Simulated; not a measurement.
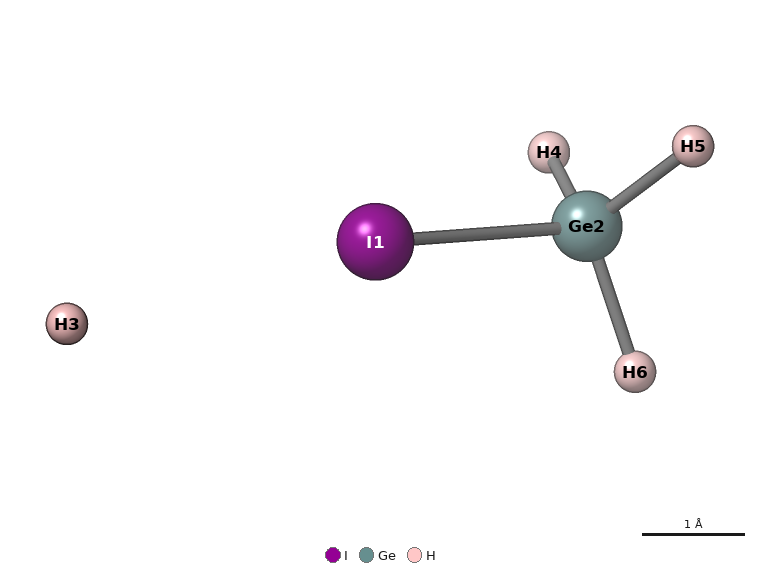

Orthographic view. Depth is shown by fading: the farther an atom, the more it takes the colour of the background. State: neutral, doublet. Computed geometry: PBE0-D4/def2-TZVP optimisation. No frequency run is at hand to confirm it as a minimum.

Give the distance matrix in Å.

| atom | I1 | Ge2 | H3 | H4 | H5 | H6 |
| --- | --- | --- | --- | --- | --- | --- |
| I1 | 0.00 |  |  |  |  |  |
| Ge2 | 2.51 | 0.00 |  |  |  |  |
| H3 | 3.67 | 6.16 | 0.00 |  |  |  |
| H4 | 3.32 | 1.53 | 6.82 | 0.00 |  |  |
| H5 | 3.32 | 1.53 | 6.87 | 2.53 | 0.00 |  |
| H6 | 3.32 | 1.53 | 6.65 | 2.53 | 2.53 | 0.00 |

Run time: the PBE0-D4/def2-TZVP run behind this (6 atoms in its input) took 31 s of wall time on 4 threads (processor not recorded). The program was a development build.
